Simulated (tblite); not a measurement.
# Run report: C2H9NSi2, geometry relaxation

System: C2H9NSi2, SMILES C=CN([SiH3])[SiH3].
Method: GFN2-xTB geometry optimisation, gas phase (tblite 0.8.0).

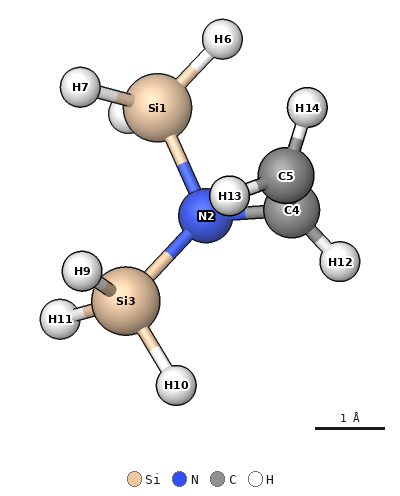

Figure 1. The input geometry (ball-and-stick view, seen at a tilt; atoms are numbered from 1 in the order of the input). Bond lengths as drawn: C–C 1.44 Å, C–H 1.03 to 1.05 Å, C–N 1.47 Å, H–Si 1.38 to 1.46 Å and N–Si 1.80 to 1.81 Å.

**The input**
```
{"job": {"kind": "relax", "xc": "GFN2-xTB", "basis": "xTB"}, "charge": 0, "multiplicity": 1}
Si     1.757176    -0.538286    -0.438308
N      0.019447    -0.971317    -0.264469
Si    -1.081583     0.343699     0.312401
C     -0.247531    -2.296073     0.316037
C      0.032335    -2.468357     1.721092
H      2.538965    -1.672709    -0.305616
H      2.111845     0.407210     0.572711
H      1.973541     0.044801    -1.718262
H     -0.739853     0.745462     1.616815
H     -2.454039    -0.162353     0.310576
H     -1.002906     1.444516    -0.574453
H     -1.075427    -2.812558    -0.062380
H     -0.200666    -1.668706     2.334883
H      0.921162    -2.979927     1.933041
```

The first line tells a small driver script what to run in tblite; the rest is the geometry in Å.

Launch command:
```bash
OMP_NUM_THREADS=1 python <driver script> task.json out
```

**Log**
```
step      E/eV     max force
  0    -412.42626    3.332
  1    -412.89873    1.707
  2    -413.15046    1.647
  3    -413.49488    2.214
  4    -413.90223    2.533
  5    -414.24327    2.040
  6    -414.57214    1.434
  7    -414.79627    1.689
  8    -414.94716    1.467
  9    -415.11567    1.044
 10    -415.17689    0.877
 11    -415.19652    0.897
 12    -415.22513    0.560
 13    -415.25522    0.375
 14    -415.28017    0.427
 15    -415.29294    0.296
 16    -415.30046    0.218
 17    -415.30924    0.268
 18    -415.31943    0.341
 19    -415.33270    0.347
 20    -415.34914    0.348
 21    -415.36685    0.306
 22    -415.38092    0.256
 23    -415.38982    0.229
 24    -415.39691    0.234
 25    -415.40413    0.307
 26    -415.41063    0.267
 27    -415.41510    0.149
 28    -415.41777    0.119
 29    -415.41983    0.129
 30    -415.42198    0.168
 31    -415.42415    0.159
 32    -415.42605    0.120
 33    -415.42765    0.117
 34    -415.42900    0.106
 35    -415.43008    0.072
 36    -415.43088    0.061
 37    -415.43150    0.071
 38    -415.43223    0.075
 39    -415.43313    0.078
 40    -415.43404    0.084
 41    -415.43482    0.089
 42    -415.43556    0.083
 43    -415.43643    0.078
 44    -415.43747    0.092
 45    -415.43867    0.090
 46    -415.44014    0.119
 47    -415.44213    0.134
 48    -415.44478    0.136
 49    -415.44775    0.198
 50    -415.45058    0.213
 51    -415.45354    0.182
 52    -415.45728    0.168
 53    -415.46203    0.170
 54    -415.46756    0.199
 55    -415.47275    0.325
 56    -415.47536    0.489
 57    -415.48176    0.507
 58    -415.48829    0.232
 59    -415.49479    0.159
 60    -415.50558    0.285
 61    -415.51278    0.214
 62    -415.52845    0.283
 63    -415.54352    0.434
 64    -415.55707    0.288
 65    -415.54767    0.839
 66    -415.57707    0.633
 67    -415.58399    0.259
 68    -415.59537    0.235
 69    -415.60786    0.425
 70    -415.61495    0.318
 71    -415.62084    0.310
 72    -415.62734    0.351
 73    -415.63272    0.187
 74    -415.63727    0.115
 75    -415.63929    0.168
 76    -415.64028    0.148
 77    -415.64148    0.117
 78    -415.64544    0.142
 79    -415.64664    0.088
 80    -415.64764    0.088
 81    -415.64808    0.065
 82    -415.64857    0.076
 83    -415.64957    0.076
 84    -415.65051    0.076
 85    -415.65108    0.056
 86    -415.65137    0.057
 87    -415.65159    0.047
 88    -415.65185    0.042
 89    -415.65228    0.030
 90    -415.65257    0.038
 91    -415.65291    0.053
 92    -415.65317    0.053
 93    -415.65340    0.038
 94    -415.65355    0.033
 95    -415.65367    0.028
 96    -415.65381    0.035
 97    -415.65402    0.051
 98    -415.65430    0.056
 99    -415.65455    0.043
100    -415.65473    0.031
101    -415.65488    0.029
102    -415.65505    0.032
103    -415.65525    0.031
104    -415.65542    0.028
105    -415.65554    0.026
106    -415.65565    0.024
107    -415.65576    0.026
108    -415.65591    0.036
109    -415.65611    0.047
110    -415.65630    0.046
111    -415.65644    0.031
112    -415.65656    0.026
113    -415.65670    0.036
114    -415.65689    0.049
115    -415.65714    0.057
116    -415.65737    0.046
117    -415.65750    0.025
118    -415.65758    0.022
119    -415.65763    0.019
120    -415.65767    0.015
121    -415.65771    0.017
122    -415.65775    0.021
123    -415.65780    0.017
124    -415.65786    0.019
125    -415.65791    0.020
126    -415.65795    0.018
127    -415.65799    0.020
128    -415.65802    0.015
129    -415.65805    0.016
130    -415.65808    0.018
131    -415.65810    0.016
132    -415.65811    0.012
133    -415.65812    0.010
134    -415.65813    0.009
135    -415.65814    0.006
```

**Trajectory as extended XYZ (Å, eV, eV/Å), 16 of the 28 frames kept, from step=0 to step=135**
```
14
Properties=species:S:1:pos:R:3:forces:R:3 step=0 energy=-412.42626
Si    1.7572   -0.5383   -0.4383   -2.1150   0.4630   0.3230
N     0.0194   -0.9713   -0.2645   -1.0970  -0.0470   1.4310
Si   -1.0816    0.3437    0.3124    0.0560  -1.7520  -1.1980
C    -0.2475   -2.2961    0.3160    1.0090   2.2730   1.8820
C     0.0323   -2.4684    1.7211   -0.1370  -0.5060  -3.2910
H     2.5390   -1.6727   -0.3056    0.9480  -1.6910   0.2050
H     2.1118    0.4072    0.5727    0.2470   0.5530   0.5760
H     1.9735    0.0448   -1.7183   -0.1280   0.3510  -0.8100
H    -0.7399    0.7455    1.6168    0.3300   0.3760   1.2490
H    -2.4540   -0.1624    0.3106    0.0610  -0.1910  -0.0260
H    -1.0029    1.4445   -0.5745    0.2100   0.7070  -0.6730
H    -1.0754   -2.8126   -0.0624   -0.0230  -1.0770  -1.3270
H    -0.2007   -1.6687    2.3349    0.6770   2.2180   0.7990
H     0.9212   -2.9799    1.9330   -0.0390  -1.6770   0.8580
14
Properties=species:S:1:pos:R:3:forces:R:3 step=10 energy=-415.17689
Si    1.6189   -0.5379   -0.3849    0.0240   0.1820  -0.0640
N    -0.0707   -0.8698   -0.1687   -0.0850   0.0220  -0.0420
Si   -1.1758    0.3944    0.3076    0.2170  -0.2510  -0.0940
C    -0.2047   -2.1508    0.4053    0.1160  -0.0840   0.5970
C     0.1803   -2.3895    1.6507   -0.0890   0.6660  -0.5640
H     2.3929   -1.7489   -0.2814    0.1360  -0.3800   0.0230
H     2.0941    0.4055    0.5954    0.2200   0.3210   0.3750
H     1.7618    0.0165   -1.6934    0.0020   0.3270  -0.6830
H    -0.8070    0.8263    1.6651   -0.1900   0.1320  -0.0100
H    -2.4995   -0.2294    0.2890    0.0380   0.0860  -0.0150
H    -0.9535    1.4750   -0.6587   -0.0990  -0.1130   0.0990
H    -0.5300   -2.9203   -0.2656   -0.2220  -0.2790  -0.2370
H     0.4868   -1.5110    2.1915    0.1430  -0.2110   0.4010
H     0.2589   -3.3448    2.1021   -0.2100  -0.4170   0.2130
14
Properties=species:S:1:pos:R:3:forces:R:3 step=20 energy=-415.34914
Si    1.6880   -0.4580   -0.4621   -0.1030  -0.0910   0.0440
N     0.0271   -0.8741   -0.1479   -0.2480   0.0030   0.0600
Si   -1.1347    0.3375    0.2896   -0.1970   0.2610   0.1200
C    -0.1830   -2.1363    0.4523    0.2170  -0.1670  -0.0220
C     0.1834   -2.4195    1.6878   -0.2240  -0.0160   0.1440
H     2.3873   -1.7220   -0.3387    0.2010  -0.1810  -0.1140
H     2.1733    0.4413    0.5730    0.1710   0.2300   0.0720
H     1.7577    0.1258   -1.7932   -0.0230   0.0720  -0.0590
H    -0.9091    0.8698    1.6499   -0.0030  -0.0620  -0.1030
H    -2.4795   -0.2422    0.2642    0.1100  -0.0960  -0.0690
H    -0.9850    1.4312   -0.6668    0.0330  -0.0610  -0.0450
H    -0.5929   -2.9036   -0.1993   -0.0420   0.1340  -0.0180
H     0.5614   -1.6373    2.3237    0.1310  -0.0800   0.0350
H     0.0583   -3.3973    2.1216   -0.0230   0.0540  -0.0440
14
Properties=species:S:1:pos:R:3:forces:R:3 step=25 energy=-415.40413
Si    1.7022   -0.4359   -0.4852    0.0900   0.0210   0.0680
N     0.0607   -0.8532   -0.0752    0.0700   0.0040   0.0600
Si   -1.1494    0.3498    0.2857    0.0980  -0.1270  -0.0680
C    -0.1536   -2.1292    0.5031   -0.2640   0.1300  -0.0870
C     0.1403   -2.4563    1.7467    0.0650   0.0020  -0.0610
H     2.4391   -1.6991   -0.4368   -0.0100   0.0320  -0.0760
H     2.2650    0.4929    0.5065    0.0190  -0.0080  -0.0350
H     1.7516    0.2021   -1.8086   -0.1220  -0.0980   0.1210
H    -0.9646    0.8795    1.6388   -0.0110   0.0710   0.0570
H    -2.4498   -0.3105    0.2193   -0.0260  -0.0480  -0.0520
H    -0.9857    1.4001   -0.7149    0.0050  -0.0280   0.0020
H    -0.6487   -2.8402   -0.1531    0.0330   0.0440  -0.0220
H     0.6189   -1.7449    2.3981   -0.0110  -0.0660   0.0650
H    -0.0736   -3.4399    2.1297    0.0640   0.0700   0.0260
14
Properties=species:S:1:pos:R:3:forces:R:3 step=35 energy=-415.43008
Si    1.7369   -0.4231   -0.4615   -0.0230  -0.0130  -0.0170
N     0.1090   -0.8296   -0.0085   -0.0100   0.0200   0.0470
Si   -1.1443    0.3415    0.2762    0.0080   0.0080  -0.0250
C    -0.1643   -2.1023    0.5369   -0.0630   0.0200  -0.0310
C     0.1396   -2.4809    1.7637   -0.0220  -0.0160  -0.0490
H     2.4683   -1.6867   -0.5204    0.0000   0.0090   0.0380
H     2.3503    0.5162    0.4863    0.0170  -0.0520   0.0010
H     1.6532    0.2005   -1.7821    0.0010   0.0350  -0.0130
H    -1.0231    0.9159    1.6223   -0.0280   0.0100  -0.0040
H    -2.4180   -0.3679    0.1587    0.0010  -0.0020  -0.0100
H    -0.9815    1.3702   -0.7441    0.0130   0.0170  -0.0160
H    -0.6989   -2.7640   -0.1389    0.0060  -0.0140   0.0350
H     0.6507   -1.8167    2.4380    0.0370  -0.0120   0.0290
H    -0.1254   -3.4577    2.1274    0.0630  -0.0110   0.0170
14
Properties=species:S:1:pos:R:3:forces:R:3 step=45 energy=-415.43867
Si    1.7281   -0.4251   -0.4593    0.0160  -0.0220   0.0500
N     0.1061   -0.8134    0.0293    0.0170   0.0410   0.0460
Si   -1.1552    0.3607    0.2560   -0.0360   0.0020  -0.0130
C    -0.1753   -2.0874    0.5661    0.0260   0.0080  -0.0370
C     0.1673   -2.5026    1.7707    0.0050   0.0190  -0.0840
H     2.4568   -1.6894   -0.5163   -0.0290  -0.0340  -0.0450
H     2.4055    0.4652    0.4902   -0.0240   0.0360   0.0160
H     1.6048    0.2267   -1.7639    0.0380  -0.0010   0.0140
H    -1.1037    0.9628    1.5962    0.0100  -0.0200  -0.0300
H    -2.4109   -0.3745    0.1049   -0.0270   0.0240  -0.0150
H    -0.9657    1.3793   -0.7727    0.0080  -0.0140   0.0080
H    -0.7283   -2.7309   -0.1101   -0.0720  -0.0350   0.0320
H     0.7145   -1.8708    2.4454    0.0500   0.0580   0.0480
H    -0.0916   -3.4853    2.1176    0.0190  -0.0620   0.0100
14
Properties=species:S:1:pos:R:3:forces:R:3 step=55 energy=-415.47275
Si    1.7084   -0.4498   -0.3638   -0.0760  -0.0150   0.0510
N     0.0709   -0.7531    0.1658   -0.0980  -0.0110  -0.0020
Si   -1.2370    0.4061    0.1514    0.0590  -0.0160   0.0260
C    -0.2069   -2.0300    0.6880    0.0580  -0.1190   0.1200
C     0.3476   -2.5712    1.7629    0.0350   0.1400  -0.2920
H     2.2752   -1.7856   -0.5798    0.0290   0.1310   0.0400
H     2.4997    0.3419    0.5937   -0.0890  -0.1030  -0.0090
H     1.5957    0.2991   -1.6170    0.0170  -0.0020   0.0180
H    -1.3779    1.0863    1.4504    0.0590  -0.1080  -0.0310
H    -2.4957   -0.2903   -0.1452    0.1310  -0.0300  -0.0060
H    -0.8968    1.3934   -0.8712   -0.0010  -0.0500  -0.0090
H    -0.9187   -2.6140    0.1116   -0.1250   0.1200   0.0150
H     1.0540   -2.0295    2.3659    0.0560   0.0150   0.0090
H     0.1338   -3.5878    2.0413   -0.0550   0.0490   0.0710
14
Properties=species:S:1:pos:R:3:forces:R:3 step=65 energy=-415.54767
Si    1.6735   -0.4394   -0.3034   -0.0360  -0.1200   0.0390
N     0.0177   -0.7574    0.1375    0.0550  -0.0290  -0.0390
Si   -1.2676    0.4168    0.0800    0.1010  -0.1760  -0.0320
C    -0.2686   -1.9609    0.7786    0.3800   0.3610   0.0620
C     0.4696   -2.5653    1.6892    0.0880  -0.2800  -0.1010
H     2.1944   -1.7680   -0.6045    0.1470  -0.0210   0.0010
H     2.3876    0.2186    0.7932    0.0700   0.0380  -0.0140
H     1.6687    0.3892   -1.5059   -0.0400   0.0670   0.0450
H    -1.4199    1.0042    1.4268   -0.0570   0.0100  -0.2550
H    -2.4551   -0.3316   -0.3401   -0.0720   0.0770   0.0860
H    -0.8372    1.3338   -0.9711   -0.0790   0.1260   0.1160
H    -1.1789   -2.4215    0.4832   -0.8050  -0.1220  -0.2010
H     1.4145   -2.1898    2.0121    0.2270   0.1780   0.1680
H     0.1536   -3.5131    2.0785    0.0220  -0.1090   0.1230
14
Properties=species:S:1:pos:R:3:forces:R:3 step=70 energy=-415.61495
Si    1.6825   -0.4648   -0.2723   -0.0130   0.0770   0.0440
N     0.0178   -0.7598    0.1680    0.0310  -0.0620   0.0940
Si   -1.2746    0.3995    0.0246    0.0380   0.0230  -0.1030
C    -0.2937   -1.9312    0.8490    0.1010  -0.0860  -0.0020
C     0.5224   -2.6255    1.6302    0.1090   0.2270   0.1940
H     2.2116   -1.7761   -0.6380    0.0650   0.0280   0.0030
H     2.4331    0.1617    0.8312   -0.0390  -0.0670  -0.0930
H     1.6368    0.4438   -1.4205    0.0110  -0.0350   0.0750
H    -1.5182    1.0312    1.3282   -0.0240  -0.0020  -0.0660
H    -2.4541   -0.3401   -0.4317   -0.0250   0.0260   0.0420
H    -0.8225    1.3507   -0.9860   -0.0470   0.0310   0.0550
H    -1.3030   -2.2803    0.6718   -0.0540  -0.0620  -0.0050
H     1.4937   -2.2403    1.9145   -0.1110  -0.1690  -0.1910
H     0.2208   -3.5535    2.0850   -0.0430   0.0690  -0.0490
14
Properties=species:S:1:pos:R:3:forces:R:3 step=80 energy=-415.64764
Si    1.6834   -0.4613   -0.2445    0.0170   0.0090   0.0050
N     0.0173   -0.7608    0.1961   -0.0080   0.0100  -0.0270
Si   -1.2827    0.3830   -0.0459   -0.0110  -0.0300   0.0190
C    -0.2985   -1.8913    0.9363   -0.0030   0.0100  -0.0050
C     0.5468   -2.6546    1.6141   -0.0340   0.0210   0.0420
H     2.2563   -1.7293   -0.6965   -0.0200   0.0170  -0.0040
H     2.4513    0.0917    0.8799   -0.0380  -0.0280  -0.0120
H     1.6288    0.5092   -1.3338    0.0060   0.0060   0.0030
H    -1.6091    1.0290    1.2299   -0.0010   0.0110   0.0120
H    -2.4482   -0.3667   -0.5244    0.0290   0.0020  -0.0120
H    -0.8223    1.3636   -1.0209    0.0030  -0.0310  -0.0060
H    -1.3550   -2.1443    0.9318    0.0700   0.0530   0.0100
H     1.5993   -2.4386    1.6835   -0.0530  -0.0140  -0.0090
H     0.1849   -3.5143    2.1486    0.0440  -0.0350  -0.0160
14
Properties=species:S:1:pos:R:3:forces:R:3 step=90 energy=-415.65257
Si    1.6836   -0.4572   -0.2373    0.0070   0.0230   0.0140
N     0.0195   -0.7534    0.2127    0.0070   0.0110  -0.0120
Si   -1.2906    0.3692   -0.0708    0.0190   0.0120   0.0190
C    -0.2953   -1.8600    0.9862    0.0240   0.0180   0.0240
C     0.5508   -2.6721    1.6044    0.0100   0.0260  -0.0100
H     2.2591   -1.7017   -0.7439   -0.0190  -0.0210  -0.0060
H     2.4401    0.0482    0.9133    0.0060  -0.0180   0.0080
H     1.6382    0.5513   -1.2905   -0.0060   0.0160  -0.0070
H    -1.6513    1.0263    1.1920   -0.0040  -0.0130  -0.0210
H    -2.4308   -0.3923   -0.5851   -0.0050  -0.0210   0.0060
H    -0.8146    1.3374   -1.0489    0.0070   0.0030  -0.0090
H    -1.3601   -2.0389    1.0741   -0.0200  -0.0260   0.0020
H     1.6167   -2.5290    1.5808   -0.0150   0.0050  -0.0100
H     0.1871   -3.5124    2.1669   -0.0100  -0.0150   0.0010
14
Properties=species:S:1:pos:R:3:forces:R:3 step=100 energy=-415.65473
Si    1.6857   -0.4528   -0.2220    0.0010   0.0000  -0.0090
N     0.0238   -0.7314    0.2464    0.0180   0.0010   0.0060
Si   -1.2952    0.3621   -0.0956    0.0040   0.0130   0.0050
C    -0.2907   -1.8275    1.0334   -0.0060  -0.0030  -0.0300
C     0.5561   -2.6788    1.5940    0.0190   0.0060   0.0080
H     2.2230   -1.6883   -0.7927   -0.0040  -0.0030   0.0060
H     2.4683   -0.0084    0.9361    0.0000  -0.0220  -0.0030
H     1.6346    0.5922   -1.2384    0.0160   0.0230   0.0000
H    -1.7050    1.0304    1.1449   -0.0020   0.0030  -0.0080
H    -2.4043   -0.4358   -0.6229   -0.0160  -0.0010  -0.0090
H    -0.8018    1.3181   -1.0785   -0.0210  -0.0050   0.0090
H    -1.3553   -1.9737    1.1748   -0.0010  -0.0010  -0.0010
H     1.6234   -2.5783    1.5100   -0.0050   0.0010  -0.0020
H     0.1899   -3.5123    2.1645   -0.0030  -0.0120   0.0280
14
Properties=species:S:1:pos:R:3:forces:R:3 step=110 energy=-415.65630
Si    1.6888   -0.4514   -0.2172    0.0050  -0.0080  -0.0100
N     0.0281   -0.7149    0.2651    0.0080  -0.0080  -0.0160
Si   -1.3044    0.3495   -0.1117   -0.0030   0.0410  -0.0220
C    -0.2847   -1.8045    1.0616    0.0100   0.0060   0.0020
C     0.5600   -2.6803    1.5870    0.0040   0.0110   0.0110
H     2.1885   -1.6775   -0.8428    0.0000   0.0190  -0.0130
H     2.4928   -0.0868    0.9528    0.0030  -0.0090   0.0100
H     1.6605    0.6474   -1.1775   -0.0010  -0.0090   0.0100
H    -1.7477    1.0341    1.1088    0.0030  -0.0230  -0.0080
H    -2.3889   -0.4722   -0.6554   -0.0150   0.0040   0.0080
H    -0.8142    1.3013   -1.0996   -0.0050   0.0040   0.0000
H    -1.3459   -1.9175    1.2492   -0.0050  -0.0090   0.0100
H     1.6241   -2.6173    1.4478    0.0020   0.0030   0.0110
H     0.1953   -3.4944    2.1859   -0.0040  -0.0210   0.0060
14
Properties=species:S:1:pos:R:3:forces:R:3 step=115 energy=-415.65714
Si    1.6923   -0.4566   -0.2165   -0.0100   0.0060   0.0210
N     0.0288   -0.7122    0.2616   -0.0100   0.0040  -0.0020
Si   -1.3087    0.3478   -0.1233    0.0240  -0.0480   0.0200
C    -0.2819   -1.7945    1.0697   -0.0290  -0.0070  -0.0150
C     0.5621   -2.6741    1.5909   -0.0150  -0.0030   0.0000
H     2.1771   -1.6705   -0.8758    0.0060   0.0080  -0.0100
H     2.5014   -0.1280    0.9618   -0.0060  -0.0190  -0.0050
H     1.6768    0.6681   -1.1440   -0.0090   0.0140  -0.0170
H    -1.7560    1.0221    1.0998   -0.0020   0.0050   0.0090
H    -2.3923   -0.4811   -0.6594   -0.0010   0.0070  -0.0050
H    -0.8270    1.3022   -1.1102    0.0150   0.0140  -0.0200
H    -1.3426   -1.9021    1.2675    0.0180   0.0060   0.0130
H     1.6240   -2.6219    1.4339    0.0130   0.0020   0.0220
H     0.1984   -3.4838    2.1981    0.0060   0.0120  -0.0110
14
Properties=species:S:1:pos:R:3:forces:R:3 step=125 energy=-415.65791
Si    1.6931   -0.4565   -0.2159   -0.0040  -0.0090   0.0070
N     0.0303   -0.7084    0.2660   -0.0020   0.0030   0.0010
Si   -1.3113    0.3379   -0.1365    0.0100   0.0020   0.0110
C    -0.2794   -1.7826    1.0843    0.0100  -0.0030   0.0130
C     0.5625   -2.6703    1.5949   -0.0070  -0.0030  -0.0050
H     2.1650   -1.6476   -0.9253   -0.0020  -0.0020  -0.0050
H     2.5136   -0.1899    0.9694   -0.0070   0.0030  -0.0060
H     1.6811    0.7005   -1.1029   -0.0020   0.0180  -0.0070
H    -1.7714    1.0152    1.0812   -0.0010  -0.0030  -0.0020
H    -2.3872   -0.4967   -0.6790    0.0010   0.0010  -0.0030
H    -0.8283    1.2928   -1.1237    0.0090   0.0010  -0.0070
H    -1.3357   -1.8717    1.3093   -0.0070  -0.0070  -0.0060
H     1.6228   -2.6359    1.4208   -0.0010   0.0010  -0.0020
H     0.1974   -3.4715    2.2115    0.0030  -0.0040   0.0120
14
Properties=species:S:1:pos:R:3:forces:R:3 step=135 energy=-415.65814
Si    1.6903   -0.4570   -0.2184    0.0020  -0.0020   0.0040
N     0.0293   -0.7106    0.2685    0.0000  -0.0020  -0.0010
Si   -1.3091    0.3379   -0.1367   -0.0020   0.0040  -0.0010
C    -0.2804   -1.7852    1.0866    0.0050  -0.0030   0.0010
C     0.5630   -2.6702    1.5994   -0.0010   0.0010  -0.0010
H     2.1579   -1.6438   -0.9382   -0.0020   0.0010   0.0000
H     2.5145   -0.1967    0.9653   -0.0010  -0.0010   0.0000
H     1.6775    0.7089   -1.0949   -0.0010   0.0020  -0.0040
H    -1.7723    1.0158    1.0790    0.0000   0.0000   0.0020
H    -2.3855   -0.4926   -0.6843   -0.0010  -0.0030  -0.0010
H    -0.8192    1.2897   -1.1240    0.0010   0.0020  -0.0010
H    -1.3376   -1.8784    1.3066    0.0000   0.0020  -0.0010
H     1.6234   -2.6313    1.4267    0.0000   0.0000   0.0010
H     0.2007   -3.4710    2.2183    0.0000  -0.0010   0.0020
```

**Summary**

| quantity | value |
| --- | --- |
| outcome | converged |
| total energy | −415.6581 eV |
| hardware | 1 CPU thread, shared host |
| wall time | 2.5 s |
| peak memory | 0.18 GiB |

Hardware: one thread of Arm Neoverse V1. The machine was shared with other jobs.
